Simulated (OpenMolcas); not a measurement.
**Excited-state calculation, with input and output: SnH3 (charge −1) (part 1 of 4)**

The run: excited-state calculation of SnH3, charge −1, SMILES [H][Sn-]([H])[H]. Method and program: CASPT2/def2-SVP (OpenMolcas 26.06).

Some settings of this run were made unusual or wrong on purpose. The geometry comes from this level: GFN2-xTB.

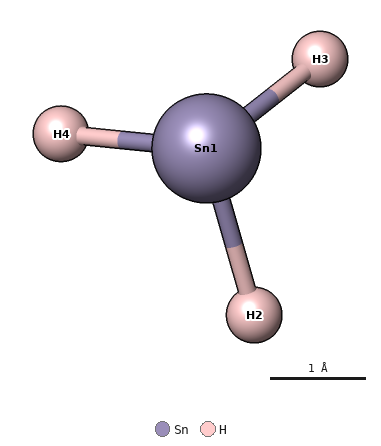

The structure as given in the input (ball-and-stick view, seen at a tilt; atoms are numbered from 1 in the order of the input). Sticks mark near contacts.

What the run reported

| quantity | value |
| --- | --- |
| outcome | converged |
| total energy | −215.203090 hartree |
| CASSCF energy | −215.082104 hartree |
| basis functions | 41 |
| hardware | 1 thread of Arm Neoverse V2, 128 GiB of memory available, shared host |
| wall time | 4.2 s |
| peak memory | 0.37 GiB |

Diagnosis

Some settings of this run were drawn to be unusual or wrong (ipea set to 3.0 (from default)). It converged; results that depend on the unusual settings are not reference values.

Input
```
&GATEWAY
  Coord
  4
  angstrom
  Sn      -0.006380       0.005730       0.791670
  H        1.637790      -0.033600      -0.251650
  H       -0.786860       1.432510      -0.280410
  H       -0.844540      -1.404640      -0.259610
  Basis = def2-SVP
  Group = NoSym

&SEWARD

&RASSCF
  FileOrb = $CurrDir/step2.RasOrb
  Spin = 1
  Nactel = 6 0 0
  Inactive = 10
  Ras2 = 6
  CIRoot = 6 6 1
  OrbListing = Nothing
  OrbAppear = Compact

&CASPT2
  Multistate = all
  IPEA = 3
```

Run as:
```bash
export MOLCAS_MEM=1860
pymolcas step16.inp > step16.log
```

The program's output
```
--- Start Module: gateway ---

                                              &GATEWAY

                       available to each process: 1.9 GB of memory, 1 thread

++    Symmetry information:
      ---------------------

                    Character Table for C1

                             E
                    a        1  x, y, xy, Rz, z, xz, Ry, yz, Rx, I
--

++    Basis set information:
      ----------------------

      Basis set label: SN.DEF2-SVP....ECP.....

      Electronic valence basis set:
      ------------------
      Associated Effective Charge  22.000000 au
      Associated Actual Charge     50.000000 au
      Nuclear Model: Point charge

      Shell  nPrim  nBasis  Cartesian Spherical Contaminant
         s      10       4        X
         p       7       4        X
         d       6       2                 X

      Pseudo Potential specification:
      =======================================

      Number of Core Electrons:  28

      Potential  nTerms
           H       2
         s-H       4
         p-H       6
         d-H       6

      Effective Core Potential specification:
      =======================================

      Basis set label: H.DEF2-SVP.........

      Electronic valence basis set:
      ------------------
      Associated Effective Charge   1.000000 au
      Associated Actual Charge      1.000000 au
      Nuclear Model: Point charge

      Shell  nPrim  nBasis  Cartesian Spherical Contaminant
         s       4       2        X
         p       1       1        X
--

++    Molecular structure info:
      -------------------------

                    ************************************************
                    **** Cartesian Coordinates / bohr, angstrom ****
                    ************************************************

     Center  Label                x              y              z                     x              y              z
        1      SN1             -0.012056       0.010828       1.496039             -0.006380       0.005730       0.791670
        2      H2               3.094975      -0.063495      -0.475550              1.637790      -0.033600      -0.251650
        3      H3              -1.486950       2.707052      -0.529898             -0.786860       1.432510      -0.280410
        4      H4              -1.595949      -2.654385      -0.490592             -0.844540      -1.404640      -0.259610

                    ***************************************
                    *    InterNuclear Distances / bohr    *
                    ***************************************

               1 SN1           2 H2            3 H3            4 H4
    1 SN1      0.000000
    2 H2       3.680534        0.000000
    3 H3       3.680945        5.354709        0.000000
    4 H4       3.682225        5.358890        5.362688        0.000000

                    *******************************************
                    *    InterNuclear Distances / angstrom    *
                    *******************************************

               1 SN1           2 H2            3 H3            4 H4
    1 SN1      0.000000
    2 H2       1.947655        0.000000
    3 H3       1.947872        2.833590        0.000000
    4 H4       1.948550        2.835803        2.837812        0.000000
--

            Nuclear Potential Energy             18.48859966 au

--- Stop Module: gateway /rc=_RC_ALL_IS_WELL_ ---

--- Start Module: seward ---

                                              &SEWARD

                       available to each process: 1.9 GB of memory, 1 thread

               SEWARD will generate:
                  Multipole Moment integrals up to order  2
                  Kinetic Energy integrals
                  Nuclear Attraction integrals (point charge)
                  One-Electron Hamiltonian integrals modified with ECP contributions
                  Velocity integrals
                  Pseudo Potential integrals
                  Orbital angular momentum around ( -0.0117   0.0105   1.4470 )
                  Velocity quadrupole around ( -0.0117   0.0105   1.4470 )
                  Two-Electron Repulsion integrals

                   Integrals are discarded if absolute value <: 1.00E-14
                   Integral cutoff threshold is set to       <: 1.00E-16

            Nuclear Potential Energy             18.48859966 au

      Basis set specifications :
      Symmetry species         a
      Basis functions           41

--- Stop Module: seward /rc=_RC_ALL_IS_WELL_ ---

--- Start Module: rasscf ---

                                              &RASSCF

                       available to each process: 1.9 GB of memory, 1 thread

      Header of the ONEINT file:
      --------------------------

      OrdInt status: non-squared

      Cartesian coordinates in angstrom:
      -----------------------------------------------------
      No.  Label        X            Y            Z
      -----------------------------------------------------
       1   SN1       -0.00638000   0.00573000   0.79167000
       2   H2         1.63779000  -0.03360000  -0.25165000
       3   H3        -0.78686000   1.43251000  -0.28041000
       4   H4        -0.84454000  -1.40464000  -0.25961000
      -----------------------------------------------------
      Nuclear repulsion energy =   18.48859966

++    Wave function specifications:
      -----------------------------

      Number of closed shell electrons          20
      Number of electrons in active shells       6
      Max number of holes in RAS1 space          0
      Max nr of electrons in RAS3 space          0
      Number of inactive orbitals               10
      Number of active orbitals                  6
      Number of secondary orbitals              25
      Spin quantum number                      0.0
      State symmetry                             1
--

++    Orbital specifications:
      -----------------------

      Symmetry species                           1
                                                 a
      Frozen orbitals                            0
      Inactive orbitals                         10
      Active orbitals                            6
      RAS1 orbitals                              0
      RAS2 orbitals                              6
      RAS3 orbitals                              0
      Secondary orbitals                        25
      Deleted orbitals                           0
      Number of basis functions                 41
--

++    CI expansion specifications:
      ----------------------------

      Number of CSFs                           175
      Number of spin combinations              210
      Number of determinants                   400
      Number of root(s) required                 6
      Root chosen for geometry opt.              6
      CI roots used                              1     2     3     4     5     6
      weights                                0.167 0.167 0.167 0.167 0.167 0.167
      highest root included in the CI            6
      max. size of the explicit Hamiltonian    175
--

++    Optimization specifications:
      ----------------------------

      RASSCF algorithm: Conventional
      Maximum number of macro iterations       200
      Maximum number of SX iterations          100
      Threshold for RASSCF energy            1.000E-08
      Threshold for max MO rotation          1.000E-01
      Threshold for max BLB element          1.000E-04
      Level shift parameter                  5.000E-01
      Make Quasi-Newton update
--

      The MO-coefficients are taken from the file:
      step2.RasOrb
      Title: RASSCF average (pseudo-natural) orbitals

      Total molecular charge   -1.00

      ************************************************************************************************************************
      *                                            Wave function control section                                             *
      ************************************************************************************************************************

                                         RASSCF iterations: Energy and convergence statistics
                                         ----------------------------------------------------

          iter iter root      energy       change     param      element    value   shift minimum  type update hh:mm:ss
 Nr of preliminary CI iterations:   1
        1   1    3    0  -214.88513506    0.00E+00  -1.13E-05    2  38 1 -5.07E-06   0.11   0.00    SX    NO    0:00:00
        2   1    3    0  -214.88513506   -3.13E-10  -6.19E-06   13  23 1  2.03E-06   0.11   0.00    SX    NO    0:00:00
        3   1    3    0  -214.88513506   -9.39E-11  -4.81E-06   13  23 1  9.50E-07   0.11   0.00    SX    NO    0:00:00
        4   1    2    0  -214.88513506   -4.56E-11  -3.69E-06   10  12 1  5.98E-07   0.11   0.00    SX    NO    0:00:00
      Convergence after  4 iterations
        5   1    2    0  -214.88513506   -2.54E-11  -3.69E-06   10  12 1  5.36E-07   0.11   0.00    SX    NO    0:00:00

      ************************************************************************************************************************
                                                      Wave function printout:
                       occupation of active orbitals, and spin coupling of open shells (u,d: Spin up or down)
      ************************************************************************************************************************

      Note: transformation to natural orbitals
      has been made, which may change the order of the CSFs.

      printout of CI-coefficients larger than  0.05 for root  1
      energy=    -215.082104
      conf/sym  111111     Coeff  Weight
             1  222000  -0.96815 0.93732
            11  220200   0.08096 0.00655
            13  220020   0.05829 0.00340
            20  2udu0d  -0.10250 0.01051
            25  u2d020  -0.06088 0.00371
            27  u2d0ud  -0.05288 0.00280
            29  202200   0.06547 0.00429
            34  202002   0.06577 0.00433
            38  ud2u0d  -0.05724 0.00328
            43  022020   0.08577 0.00736

      printout of CI-coefficients larger than  0.05 for root  2
      energy=    -214.883113
      conf/sym  111111     Coeff  Weight
             3  22u0d0  -0.93333 0.87110
             4  22u00d   0.09387 0.00881
             5  2u2d00   0.15187 0.02306
             9  u220d0  -0.06439 0.00415
            10  u2200d  -0.09045 0.00818
            15  2200ud   0.07727 0.00597
            20  2udu0d   0.07342 0.00539
            27  u2d0ud  -0.12200 0.01489
            31  202020   0.05675 0.00322
            33  2020ud  -0.08852 0.00784
            36  ud2ud0   0.07520 0.00566
            47  2uudd0   0.05659 0.00320
            72  20u2d0  -0.06709 0.00450
            79  20u0d2   0.06529 0.00426
            84  uduudd  -0.05409 0.00293
            95  02u0d2   0.05223 0.00273

      printout of CI-coefficients larger than  0.05 for root  3
      energy=    -214.882504
      conf/sym  111111     Coeff  Weight
             2  22ud00  -0.90085 0.81154
             6  2u20d0   0.13187 0.01739
             7  2u200d  -0.13970 0.01952
             8  u22d00   0.25499 0.06502
            14  220u0d   0.12593 0.01586
            21  2ud0ud   0.05945 0.00353
            22  2ud002  -0.08616 0.00742
            32  202u0d  -0.07832 0.00613
            35  ud2200   0.09209 0.00848
            42  022ud0  -0.08299 0.00689
            44  022u0d  -0.06381 0.00407
            78  20ud02   0.07433 0.00552
            89  02ud20   0.08219 0.00676

      printout of CI-coefficients larger than  0.05 for root  4
      energy=    -214.833699
      conf/sym  111111     Coeff  Weight
             2  22ud00  -0.06188 0.00383
             6  2u20d0   0.68074 0.46340
             7  2u200d  -0.08009 0.00641
             8  u22d00  -0.60997 0.37207
            17  2ud200   0.13700 0.01877
            19  2ud020  -0.10759 0.01158
            21  2ud0ud   0.10021 0.01004
            24  u2dud0  -0.18416 0.03392
            30  202ud0  -0.05559 0.00309
            32  202u0d  -0.10272 0.01055
            39  ud20ud   0.14858 0.02208
            42  022ud0   0.08297 0.00688
            44  022u0d   0.09268 0.00859
            56  2u02d0  -0.06391 0.00409
           110  u02d02  -0.05300 0.00281
           119  0u20d2  -0.05136 0.00264

      printout of CI-coefficients larger than  0.05 for root  5
      energy=    -214.824524
      conf/sym  111111     Coeff  Weight
             1  222000   0.09644 0.00930
             3  22u0d0  -0.14041 0.01972
             4  22u00d  -0.66010 0.43573
             5  2u2d00  -0.48628 0.23647
             9  u220d0  -0.29389 0.08637
            10  u2200d   0.11620 0.01350
            11  220200   0.15930 0.02538
            13  220020   0.07767 0.00603
            15  2200ud  -0.05302 0.00281
            16  220002   0.08091 0.00655
            18  2udud0   0.14660 0.02149
            20  2udu0d  -0.16855 0.02841
            23  u2d200   0.12341 0.01523
            25  u2d020  -0.13857 0.01920
            27  u2d0ud  -0.08472 0.00718
            29  202200   0.05962 0.00355
            34  202002  -0.10990 0.01208
            38  ud2u0d   0.05811 0.00338
            43  022020   0.05396 0.00291
            46  022002  -0.06273 0.00393
            48  2uud0d   0.06649 0.00442
            57  2u0d20  -0.05376 0.00289
           113  0u2d20   0.05746 0.00330

      printout of CI-coefficients larger than  0.05 for root  6
      energy=    -214.804866
      conf/sym  111111     Coeff  Weight
             2  22ud00   0.22791 0.05194
             6  2u20d0   0.61298 0.37575
             7  2u200d   0.20498 0.04202
             8  u22d00   0.61877 0.38287
            12  220ud0  -0.05954 0.00355
            17  2ud200  -0.16697 0.02788
            19  2ud020  -0.10948 0.01199
            21  2ud0ud   0.06246 0.00390
            30  202ud0  -0.12812 0.01642
            32  202u0d   0.09406 0.00885
            39  ud20ud   0.12248 0.01500
            40  ud2002   0.08360 0.00699
            42  022ud0  -0.12152 0.01477
            44  022u0d  -0.08930 0.00797

      Natural orbitals and occupation numbers for root  1
      sym 1:   1.964359   1.961180   1.952205   0.043153   0.042488   0.036614

      Natural orbitals and occupation numbers for root  2
      sym 1:   1.946146   1.905739   1.056741   0.063110   0.953488   0.074777

      Natural orbitals and occupation numbers for root  3
      sym 1:   1.938510   1.908979   1.049824   0.962255   0.043670   0.096762

      Natural orbitals and occupation numbers for root  4
      sym 1:   1.514574   1.415604   1.897204   0.502887   0.594164   0.075567

      Natural orbitals and occupation numbers for root  5
      sym 1:   1.807129   1.641724   1.331570   0.416614   0.232187   0.570775

      Natural orbitals and occupation numbers for root  6
      sym 1:   1.464013   1.454733   1.939625   0.550289   0.515171   0.076169

      ************************************************************************************************************************
      *                                                    Final results                                                     *
      ************************************************************************************************************************

++    Final optimization conditions:
      ------------------------------

      Average CI energy                            -214.88513506
      RASSCF energy for state  6                   -214.80486633
      Super-CI energy                                -0.00000000
      RASSCF energy change                           -0.00000000
      Max change in MO coefficients               4.815E-06
      Max non-diagonal density matrix element    -3.690E-06
      Maximum BLB matrix element                  5.364E-07
      (orbital pair  10,  12 in symmetry   1)
      Norm of electronic gradient            6.481E-02
--

      Final state energy(ies):
      ------------------------

::    RASSCF root number  1 Total energy:   -215.08210380
::    RASSCF root number  2 Total energy:   -214.88311273
::    RASSCF root number  3 Total energy:   -214.88250435
::    RASSCF root number  4 Total energy:   -214.83369878
::    RASSCF root number  5 Total energy:   -214.82452439
::    RASSCF root number  6 Total energy:   -214.80486633
      Von Neumann Entropy (Root   1) =  0.43039

      Mulliken population analysis for root number:  1
      -----------------------------------------------

++    Molecular charges:
      ------------------

      Mulliken charges per centre
      ---------------------------

                SN1     H2      H3      H4
      Total   22.3416  1.2143  1.2147  1.2294

      N-E     -0.3416 -0.2143 -0.2147 -0.2294

      Total electronic charge=   26.000000

      Total            charge=   -1.000000
--

      Expectation values of various properties for root number:  1
      -----------------------------------------------------------

++    Molecular properties:
      ---------------------
```
